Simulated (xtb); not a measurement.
CF2O: geometry relaxation (part 1 of 3)

CF2O, computed with GFN2-xTB (xtb 6.7.1 later snapshot).

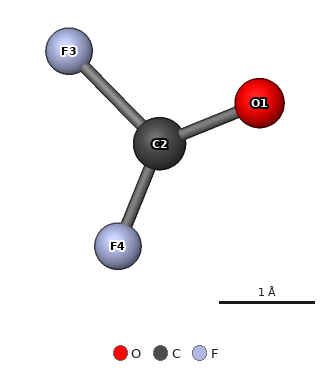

*The input geometry (ball-and-stick view, seen at a tilt; atoms are numbered from 1 in the order of the input).*

Bond lengths as drawn: C–F 1.18 to 1.43 Å and C–O 1.23 Å.

### Input file (geom.xyz)
```
4

O     -1.27416    -0.15823     0.19302
C     -0.09516     0.09435    -0.03526
F      0.86659    -0.89399     0.35586
F      0.46325     1.00908    -0.52301
```

### File input.inp
```
$chrg 0
$spin 0
$end
```

Hardware: 1 thread of Arm Neoverse V1, 24 GiB of memory available, shared host.

Launched with:
```bash
xtb --input input.inp --ohess normal --gfn 2 -P 1 -- geom.xyz | tee out.txt
```

### Log
```
* xtb version 6.7.1
   ID    Z sym.   atoms
    1    8 O      1
    2    6 C      2
    3    9 F      3, 4

           -------------------------------------------------
          |                Calculation Setup                |
           -------------------------------------------------

          program call               : xtb --input input.inp --ohess normal --gfn 2 -P 1 -- geom.xyz
          coordinate file            : geom.xyz
          omp threads                :                     1

           -------------------------------------------------
          |                 G F N 2 - x T B                 |
           -------------------------------------------------

      * Hamiltonian:
        H0-scaling (s, p, d)           1.850000    2.230000    2.230000
        zeta-weighting                 0.500000
      * Dispersion:
        s8                             2.700000
        a1                             0.520000
        a2                             5.000000
        s9                             5.000000
      * Repulsion:
        kExp                           1.500000    1.000000
        rExp                           1.000000
      * Coulomb:
        alpha                          2.000000
        third order                    shell-resolved
        anisotropic                    true
        a3                             3.000000
        a5                             4.000000
        cn-shift                       1.200000
        cn-exp                         4.000000
        max-rad                        5.000000

          ...................................................
          :                      SETUP                      :
          :.................................................:
          :  # basis functions                  16          :
          :  # atomic orbitals                  16          :
          :  # shells                            8          :
          :  # electrons                        24          :
          :  max. iterations                   250          :
          :  Hamiltonian                  GFN2-xTB          :
          :  restarted?                      false          :
          :  GBSA solvation                  false          :
          :  PC potential                    false          :
          :  electronic temp.          300.0000000     K    :
          :  accuracy                    1.0000000          :
          :  -> integral cutoff          0.2500000E+02      :
          :  -> integral neglect         0.1000000E-07      :
          :  -> SCF convergence          0.1000000E-05 Eh   :
          :  -> wf. convergence          0.1000000E-03 e    :
          :  Broyden damping             0.4000000          :
          :  net charge                          0          :
          :  unpaired electrons                  0          :
          ...................................................

 iter      E             dE          RMSdq      gap      omega  full diag
   1    -15.6557273 -0.156557E+02  0.667E+00    7.02       0.0  T
   2    -15.7127359 -0.570086E-01  0.337E+00    5.16       1.0  T
   3    -15.7191307 -0.639481E-02  0.211E+00    5.67       1.0  T
   4    -15.7202759 -0.114521E-02  0.290E-01    5.43       1.0  T
   5    -15.7204494 -0.173536E-03  0.664E-02    5.51       1.0  T
   6    -15.7204574 -0.793237E-05  0.253E-02    5.50       2.0  T
   7    -15.7204577 -0.337033E-06  0.724E-03    5.49       6.9  T
   8    -15.7204579 -0.144933E-06  0.729E-04    5.50      68.6  T
   9    -15.7204579 -0.297860E-10  0.280E-04    5.50     178.5  T

   *** convergence criteria satisfied after 9 iterations ***

         #    Occupation            Energy/Eh            Energy/eV
      -------------------------------------------------------------
         1        2.0000           -0.9782995             -26.6209
       ...           ...                  ...                  ...
         6        2.0000           -0.6759024             -18.3922
         7        2.0000           -0.6450460             -17.5526
         8        2.0000           -0.5916251             -16.0989
         9        2.0000           -0.5881472             -16.0043
        10        2.0000           -0.5508232             -14.9887
        11        2.0000           -0.5456121             -14.8469
        12        2.0000           -0.5241954             -14.2641 (HOMO)
        13                         -0.3222286              -8.7683 (LUMO)
        14                         -0.0627723              -1.7081
        15                          0.2830979               7.7035
        16                          0.6619221              18.0118
      -------------------------------------------------------------
                  HL-Gap            0.2019668 Eh            5.4958 eV
             Fermi-level           -0.4232120 Eh          -11.5162 eV

 SCC (total)                   0 d,  0 h,  0 min,  0.002 sec
 SCC setup                      ...        0 min,  0.000 sec (  3.049%)
 Dispersion                     ...        0 min,  0.000 sec (  1.189%)
 classical contributions        ...        0 min,  0.000 sec (  0.326%)
 integral evaluation            ...        0 min,  0.000 sec ( 10.837%)
 iterations                     ...        0 min,  0.001 sec ( 57.280%)
 molecular gradient             ...        0 min,  0.000 sec ( 21.285%)
 printout                       ...        0 min,  0.000 sec (  5.398%)

         :::::::::::::::::::::::::::::::::::::::::::::::::::::
         ::                     SUMMARY                     ::
         :::::::::::::::::::::::::::::::::::::::::::::::::::::
         :: total energy             -15.642245743630 Eh    ::
         :: gradient norm              0.279541915171 Eh/a0 ::
         :: HOMO-LUMO gap              5.495797096922 eV    ::
         ::.................................................::
         :: SCC energy               -15.720457833636 Eh    ::
         :: -> isotropic ES            0.048684001976 Eh    ::
         :: -> anisotropic ES          0.005061197644 Eh    ::
         :: -> anisotropic XC         -0.010536072093 Eh    ::
         :: -> dispersion             -0.001065763594 Eh    ::
         :: repulsion energy           0.078212090006 Eh    ::
         :: add. restraining           0.000000000000 Eh    ::
         :: total charge               0.000000000000 e     ::
         :::::::::::::::::::::::::::::::::::::::::::::::::::::

      -----------------------------------------------------------
     |                   =====================                   |
     |                        A N C O P T                        |
     |                   =====================                   |
     |               Approximate Normal Coordinate               |
     |                Rational Function Optimizer                |
      -----------------------------------------------------------

          ...................................................
          :                      SETUP                      :
          :.................................................:
          :   optimization level            normal          :
          :   max. optcycles                   200          :
          :   ANC micro-cycles                  20          :
          :   degrees of freedom                 6          :
          :.................................................:
          :   RF solver                   davidson          :
          :   write xtbopt.log                true          :
          :   linear?                        false          :
          :   energy convergence         0.5000000E-05 Eh   :
          :   grad. convergence          0.1000000E-02 Eh/α :
          :   maximum RF displ.          1.0000000          :
          :   Hlow (freq-cutoff)         0.1000000E-01      :
          :   Hmax (freq-cutoff)         5.0000000          :
          :   S6 in model hess.         20.0000000          :
          ...................................................

generating ANC from exact Hessian ...
Using Lindh-Hessian (1995)
 Shifting diagonal of input Hessian by    0.0000000000000000
 Lowest  eigenvalues of input Hessian
    0.000000    0.000000    0.000000    0.000000    0.000000    0.000000
    0.014894    0.305005    0.498218    0.889446    2.010642    2.732924
 Highest eigenvalues
    0.014894    0.305005    0.498218    0.889446    2.010642    2.732924

........................................................................
.............................. CYCLE    1 ..............................
........................................................................

 iter      E             dE          RMSdq      gap      omega  full diag
   1    -15.7204579 -0.157205E+02  0.530E-05    5.50       0.0  T
   2    -15.7204579 -0.399147E-11  0.221E-05    5.50    2262.6  T
   3    -15.7204579 -0.969891E-12  0.136E-05    5.50    3676.6  T
     SCC iter.                  ...        0 min,  0.000 sec
     gradient                   ...        0 min,  0.000 sec
 * total energy  :   -15.6422457 Eh     change       -0.2108571E-09 Eh
   gradient norm :     0.2795362 Eh/α   predicted     0.0000000E+00 (-100.00%)
   displ. norm   :     0.1203317 α      lambda       -0.3030249E-01
   maximum displ.:     0.0983115 α      in ANC's #6, #2, #3, ...

........................................................................
.............................. CYCLE    2 ..............................
........................................................................

 iter      E             dE          RMSdq      gap      omega  full diag
   1    -15.7410273 -0.157410E+02  0.593E-01    5.95       0.0  T
   2    -15.7425641 -0.153673E-02  0.292E-01    6.06       1.0  T
   3    -15.7426376 -0.734802E-04  0.198E-01    6.05       1.0  T
   4    -15.7426419 -0.432597E-05  0.118E-01    6.07       1.0  T
   5    -15.7426469 -0.502436E-05  0.107E-02    6.06       4.7  T
   6    -15.7426470 -0.115940E-06  0.176E-03    6.06      28.4  T
   7    -15.7426470 -0.145379E-09  0.266E-04    6.06     187.6  T
   8    -15.7426470 -0.959499E-10  0.640E-05    6.06     781.4  T
     SCC iter.                  ...        0 min,  0.001 sec
     gradient                   ...        0 min,  0.000 sec
 * total energy  :   -15.6623389 Eh     change       -0.2009315E-01 Eh
   gradient norm :     0.1009706 Eh/α   predicted    -0.1537063E-01 ( -23.50%)
   displ. norm   :     0.1625532 α      lambda       -0.8021808E-02
   maximum displ.:     0.1377075 α      in ANC's #1, #6, #5, ...

........................................................................
.............................. CYCLE    3 ..............................
........................................................................

 iter      E             dE          RMSdq      gap      omega  full diag
   1    -15.7481740 -0.157482E+02  0.523E-01    6.19       0.0  T
   2    -15.7487179 -0.543852E-03  0.278E-01    6.25       1.0  T
   3    -15.7487576 -0.396844E-04  0.166E-01    6.25       1.0  T
   4    -15.7487571  0.438109E-06  0.338E-02    6.27       1.5  T
   5    -15.7487587 -0.158248E-05  0.545E-03    6.26       9.2  T
   6    -15.7487587 -0.394686E-07  0.256E-03    6.26      19.6  T
   7    -15.7487587 -0.171971E-08  0.256E-04    6.26     195.6  T
   8    -15.7487587 -0.819647E-10  0.117E-04    6.26     428.4  T
     SCC iter.                  ...        0 min,  0.001 sec
     gradient                   ...        0 min,  0.000 sec
 * total energy  :   -15.6655756 Eh     change       -0.3236679E-02 Eh
   gradient norm :     0.0521742 Eh/α   predicted    -0.4116887E-02 (  27.19%)
   displ. norm   :     0.6049472 α      lambda       -0.2281925E-01
   maximum displ.:     0.5420961 α      in ANC's #1, #6, #5, ...

........................................................................
.............................. CYCLE    4 ..............................
........................................................................

 iter      E             dE          RMSdq      gap      omega  full diag
   1    -15.7251030 -0.157251E+02  0.189E+00    5.76       0.0  T
   2    -15.7301911 -0.508816E-02  0.101E+00    5.62       1.0  T
   3    -15.7305670 -0.375837E-03  0.547E-01    5.49       1.0  T
   4    -15.7305578  0.919762E-05  0.798E-02    5.53       1.0  T
   5    -15.7305773 -0.194873E-04  0.174E-02    5.51       2.9  T
   6    -15.7305775 -0.227748E-06  0.888E-03    5.51       5.6  T
   7    -15.7305775  0.627704E-08  0.481E-03    5.52      10.4  T
   8    -15.7305775 -0.482637E-07  0.589E-04    5.52      84.9  T
   9    -15.7305775 -0.133786E-09  0.338E-05    5.52    1477.9  T
     SCC iter.                  ...        0 min,  0.001 sec
     gradient                   ...        0 min,  0.000 sec
 * total energy  :   -15.6401451 Eh     change        0.2543047E-01 Eh
   gradient norm :     0.1375673 Eh/α   predicted    -0.1558512E-01 (-161.29%)
   displ. norm   :     0.3747260 α      lambda       -0.4421178E-01
   maximum displ.:     0.3294479 α      in ANC's #1, #6, #3, ...
```

Run time: the xtb run behind this (4 atoms in its input) took 0.06 s of wall time on one thread of Arm Neoverse V1. The machine was shared with other jobs, which can slow a run.
